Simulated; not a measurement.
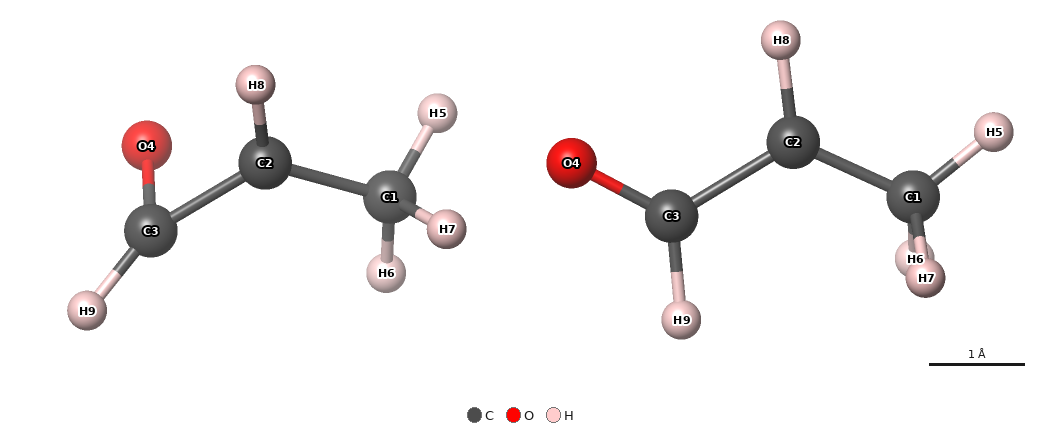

Two geometries of C₃H₅O (charge +1), drawn at one scale. One is the start of a relaxation, the other its converged end. Style: ball-and-stick. Shown from a free direction.

Method: RKS PBE0-D4/def2-TZVP. Settings: force threshold 0.005 eV/Å; at most 200 steps.

Which one is relaxed?

Answer. The left one is the relaxed one. After 25 accepted moves (27 points after the start) the energy has fallen by 48.0 kJ/mol. Largest force component: 0.71 eV/Å at the start, 0.0027 eV/Å at the end. The line search rejected the trial steps at points 2, 24 of the run. O4 moves most after the best rigid fit: 1.37 Å. Largest moves by element: O 1.37 Å, H 0.96 Å, C 0.36 Å. Among the contacts that change: C2–O4 2.345 → 1.690 Å, C1–C2 1.397 → 1.467 Å, C2–C3 1.499 → 1.430 Å, C3–O4 1.195 → 1.223 Å. Among the angles between lasting bonds that change: C2–C3–O4 120.7° → 78.7°, C2–C3–H9 115.8° → 149.9°, H6–C1–H7 93.8° → 108.7°. Groups turn about C2–C3 by about 85°, C1–C2 by about 55°.

Timing: the PBE0-D4/def2-TZVP relaxation behind this (9 atoms in its input) took 57 s of wall time on 2 threads of Arm Neoverse V2. Command: `dft run in.yaml --threads 2 --pin off --events-out ev --progress --plain --max-ram 4352MiB`. The host was shared, and the program was a development build.
